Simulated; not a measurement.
**H₄SSi···NH₃: density, localisation and related maps**

Input file:

```
crystal:
  periodic: [false, false, false]
  atoms:
    - { symbol: Si, position_ang: [-0.674107, 0.964482, -0.011297] }
    - { symbol: "N", position_ang: [0.399183, -1.968424, 0.24892] }
    - { symbol: H, position_ang: [-0.918545, 0.119179, -1.226294] }
    - { symbol: H, position_ang: [-1.184481, 0.350365, 1.257784] }
    - { symbol: H, position_ang: [-1.42787, 2.254842, -0.220507] }
    - { symbol: H, position_ang: [1.086015, -1.238301, 0.451517] }
    - { symbol: S, position_ang: [1.42358, 1.395146, 0.301717] }
    - { symbol: H, position_ang: [-0.385623, -1.837812, 0.895277] }
    - { symbol: H, position_ang: [0.040276, -1.793444, -0.696146] }
    - { symbol: H, position_ang: [1.641571, 1.754067, -1.001069] }
basis:
  gaussian: { orbitals: def2-SVP }
hamiltonian:
  xc: pbe
  dispersion: d4
relax:
  f_tol: 0.03
  max_steps: 50
output:
  orbitals: {}
```

Launched as:

```sh
dft run input.yaml --threads 2 --pin off --max-ram 3072MiB --backend cpu --events-out ev --progress --plain --runs-dir out
```

The fields are those of the relaxed geometry.

The calculation used an electronic-structure code, RKS PBE-D4/def2-SVP.

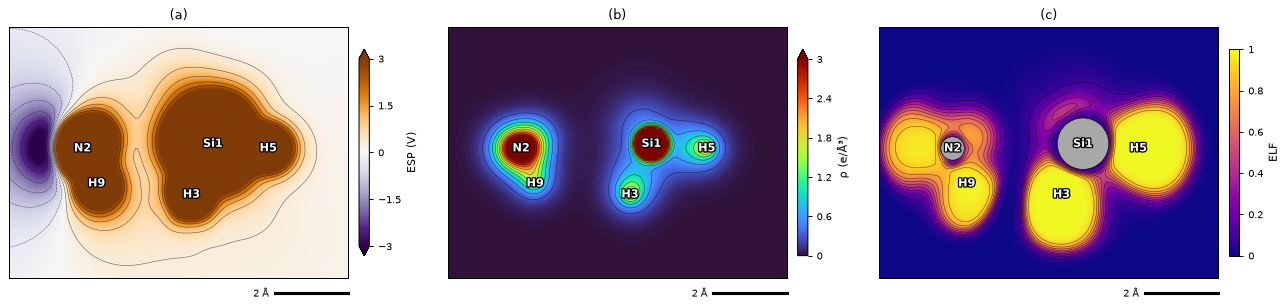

Figure 1. (a) molecular electrostatic potential; (b) total electron density; (c) ELF on the plane of atoms H3, Si1 and H5. Grey discs cover the atomic cores in the ELF map.

Q: What does the map show?

A:
- The plane passes through Si, N and H nuclei.
- N–H (1.03 Å): the density is about 2.7 e/Å³ at the midpoint; the ELF climbs to about 1 towards the hydrogen, as it does in any bond to H; an ordinary covalent bond to hydrogen.
- Si–H (1.50 Å): the density is about 0.75 e/Å³ at the midpoint; the ELF climbs to about 1 towards the hydrogen.
- The ELF also peaks beside N2, away from the bonds: lone-pair regions.
- Outside the dense part of the complex the potential is most negative (−3.3 V) near N2.

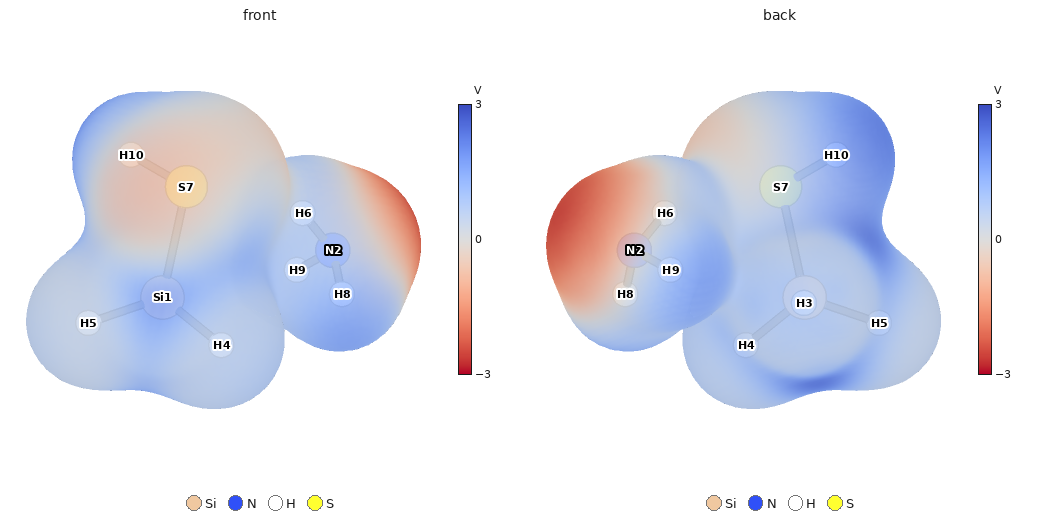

Figure 2. The molecular electrostatic potential painted on the density surface at 0.004 e/bohr³, seen from the front and from behind; red is negative and blue positive.

Q: Which sites attract a positive test charge, and which a negative one?

A: A positive charge is drawn to the negative regions and a negative charge to the positive ones. The most negative region (about −2.5 V, or −58 kcal/mol for a unit charge) lies over N2, the most positive (about +2.2 V, or +51 kcal/mol for a unit charge) over Si1 and H10. N2 is a likely acceptor of a hydrogen bond.

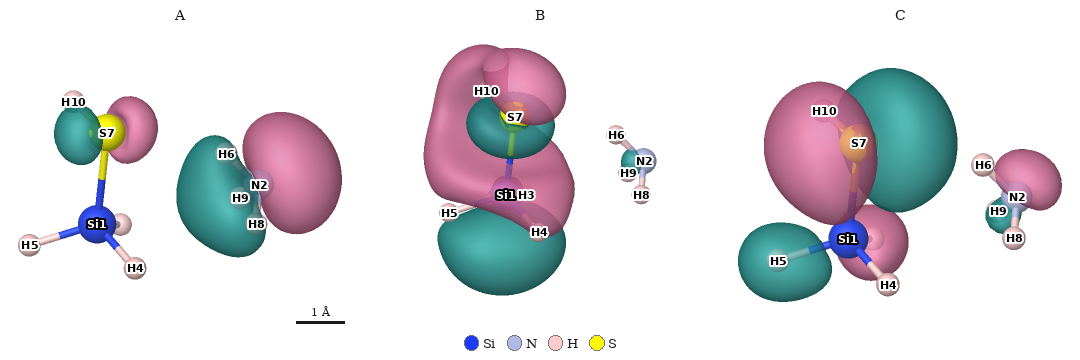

Figure 3. Three frontier orbitals at ±0.08 Å⁻³ᐟ² (teal and pink are the two phases), in no order.

Q: Which picture is the HOMO−1, the HOMO and the LUMO?

A: C is the HOMO−1 (−6.38 eV). It lies mainly on S7 (about 75 %); largely a lone pair of S7. A is the HOMO (−5.49 eV). Its weight (Hirshfeld) is mainly on N2 (about 80 %); largely a lone pair of N2. B is the LUMO (−0.67 eV). Its weight (Hirshfeld) is mainly on Si1 (about 50 %), S7 (about 25 %) and H10 (about 10 %).

Q: What is the HOMO–LUMO gap?

A: 4.82 eV between the orbital energies.

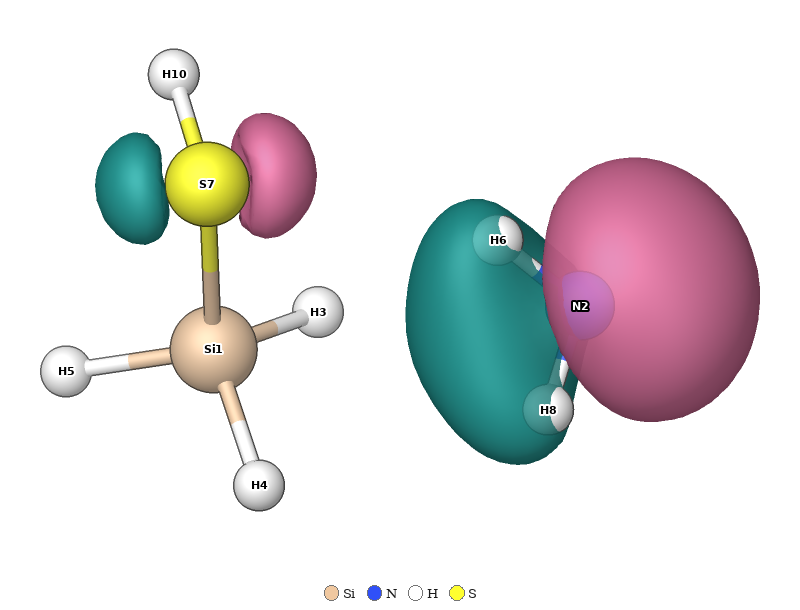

Figure 4. One frontier orbital at ±0.1 Å⁻³ᐟ² (teal and pink are the two phases), seen at a tilt.

Q: Which orbital is it: HOMO or LUMO?

A: The HOMO, at −5.49 eV. Its weight (Hirshfeld) is mainly on N2 (about 80 %); largely a lone pair of N2.

Run time: the PBE-D4/def2-SVP relaxation behind this (10 atoms in its input) took 12 s (wall time) on 2 threads of Arm Neoverse V1, with a peak memory of 0.12 GiB. The host was shared, so the time is rough. The program was a development build.
